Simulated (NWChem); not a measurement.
Single-point calculation, with input and output: F₂

The run: single-point calculation of F₂. Method and program: HF/def2-SVPD, RHF (NWChem 7.3.0).

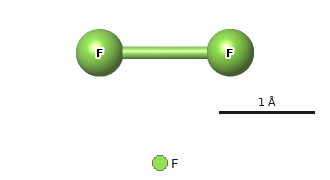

The input geometry (ball-and-stick view, seen on its broad side). Bond lengths as drawn: F–F 1.38 Å.

### The input
```
start f2
memory 2200 mb
geometry units bohr noautosym nocenter noautoz
  F      2.74465712    -0.92764766    -4.23172040
  F      5.11048085    -2.00481045    -4.22007969
end
basis spherical bse
  F library def2-SVPD
end
scf
  thresh 1e-08
  maxiter 80
  noprint "final vectors analysis"
end
task scf energy
```

Command:
```bash
nwchem f2.nw > f2.out
```

### Log
```
Northwest Computational Chemistry Package (NWChem) 7.3.0
             --------------------------------------------------------

           Job information
           ---------------

    nwchem branch   = 7.3.0
    use scalapack   = T
    input           = f2.nw
    prefix          = f2.
    data base       = ./f2.db
    status          = startup
    nproc           =        1

           Memory information
           ------------------

    heap     =     72089594 doubles =      550.0 Mbytes
    stack    =     72089599 doubles =      550.0 Mbytes
    global   =    144179200 doubles =     1100.0 Mbytes (distinct from heap & stack)
    total    =    288358393 doubles =     2200.0 Mbytes
    verify   = yes
    hardfail = no

           Directory information
           ---------------------

  0 permanent = .
  0 scratch   = .

                                NWChem Input Module
                                -------------------

                             Geometry "geometry" -> ""
                             -------------------------

 Output coordinates in a.u. (scale by  1.000000000 to convert to a.u.)

  No.       Tag          Charge          X              Y              Z
 ---- ---------------- ---------- -------------- -------------- --------------
    1 F                    9.0000     2.74465712    -0.92764766    -4.23172040
    2 F                    9.0000     5.11048085    -2.00481045    -4.22007969

      Atomic Mass
      -----------

      F                 18.998400

 Effective nuclear repulsion energy (a.u.)      31.1595229042

            Nuclear Dipole moment (a.u.)
            ----------------------------
        X                 Y               Z
 ---------------- ---------------- ----------------
    70.6962417300   -26.3921229900   -76.0662008100

            XYZ format geometry
            -------------------
     2
 geometry
 F                     1.45241010    -0.49089004    -2.23933016
 F                     2.70435020    -1.06090008    -2.23317016

                      Basis "ao basis" -> "" (spherical)
                      -----
  [basis functions not shown]

 Summary of "ao basis" -> "" (spherical)
 ------------------------------------------------------------------------------
       Tag                 Description            Shells   Functions and Types
 ---------------- ------------------------------  ------  ---------------------
 F                         def2-SVPD                 9       23   4s3p2d

                                 NWChem SCF Module
                                 -----------------

  ao basis        = "ao basis"
  functions       =    46
  atoms           =     2
  closed shells   =     9
  open shells     =     0
  charge          =   0.00
  wavefunction    = RHF
  input vectors   = atomic
  output vectors  = ./f2.movecs
  use symmetry    = F
  symmetry adapt  = F

 Summary of "ao basis" -> "ao basis" (spherical)
 ------------------------------------------------------------------------------
       Tag                 Description            Shells   Functions and Types
 ---------------- ------------------------------  ------  ---------------------
 F                         def2-SVPD                 9       23   4s3p2d

 Forming initial guess at       0.0s

      Superposition of Atomic Density Guess
      -------------------------------------

 Sum of atomic energies:        -198.59446708

      Non-variational initial energy
      ------------------------------

 Total energy =    -198.412340
 1-e energy   =    -340.247218
 2-e energy   =     110.675355
 HOMO         =      -0.494395
 LUMO         =      -0.166699

 Starting SCF solution at       0.0s

 ----------------------------------------------
         Quadratically convergent ROHF

 Convergence threshold     :          1.000E-08
 Maximum no. of iterations :           80
 Final Fock-matrix accuracy:          1.000E-10
 ----------------------------------------------

              iter       energy          gnorm     gmax       time
             ----- ------------------- --------- --------- --------
                 1     -198.4922614909  7.83D-01  3.66D-01      0.1
                 2     -198.5171660389  1.61D-01  1.11D-01      0.1
                 3     -198.5184589397  3.98D-02  1.38D-02      0.2
                 4     -198.5185315918  8.91D-04  4.41D-04      0.2
                 5     -198.5185316379  6.50D-08  2.16D-08      0.4
                 6     -198.5185316379  4.73D-10  1.39D-10      0.5

       Final RHF  results
       ------------------

         Total SCF energy =   -198.518531637925
      One-electron energy =   -339.595778485675
      Two-electron energy =    109.917723943587
 Nuclear repulsion energy =     31.159522904162

        Time for solution =      0.5s

             Final eigenvalues
             -----------------

              1
    1  -26.4337
    2  -26.4336
    3   -1.7717
    4   -1.4668
    5   -0.8290
    6   -0.8290
    7   -0.7761
    8   -0.6701
    9   -0.6701
   10    0.0784
   11    0.1939
   12    0.2006
   13    0.2280
   14    0.2280
   15    0.2737
   16    0.2737
   17    0.3015
   18    0.5167
   19    0.6303

 center of mass
 --------------
 x =   3.92756899 y =  -1.46622906 z =  -4.22590005

 moments of inertia (a.u.)
 ------------------
          11.023015899608          24.207545549891          -0.261606713650
          24.207545549891          53.169467755882           0.119109895629
          -0.261606713650           0.119109895629          64.189909255843

  Mulliken analysis of the total density
  --------------------------------------

    Atom       Charge   Shell Charges
 -----------   ------   -------------------------------------------------------
    1 F    9     9.00   1.99  1.18  0.78  0.01  3.20  1.78  0.05  0.01 -0.01
    2 F    9     9.00   1.99  1.18  0.78  0.01  3.20  1.78  0.05  0.01 -0.01

       Multipole analysis of the density wrt the origin
       ------------------------------------------------

     L   x y z        total         open         nuclear
     -   - - -        -----         ----         -------
     0   0 0 0     -0.000000      0.000000     18.000000

     1   1 0 0      0.000000      0.000000     70.696242
     1   0 1 0     -0.000000      0.000000    -26.392123
     1   0 0 1      0.000000      0.000000    -76.066201

     2   2 0 0     -6.704545      0.000000    302.851415
     2   1 1 0     -0.194760      0.000000   -115.124582
     2   1 0 1      0.002105      0.000000   -298.631322
     2   0 2 0     -7.043631      0.000000     43.918156
     2   0 1 1     -0.000958      0.000000    111.474049
     2   0 0 2     -7.132294      0.000000    321.448771

 Task  times  cpu:        0.5s     wall:        0.5s
 Total times  cpu:        0.5s     wall:        0.5s
```

### Summary

```tsv
quantity	value
outcome	converged
total energy	−198.518532 hartree
basis functions	46
dipole moment	0.00 D
hardware	1 thread of Intel Xeon (Granite Rapids), 16 GiB of memory available, shared host
wall time	1.1 s
peak memory	0.099 GiB
```
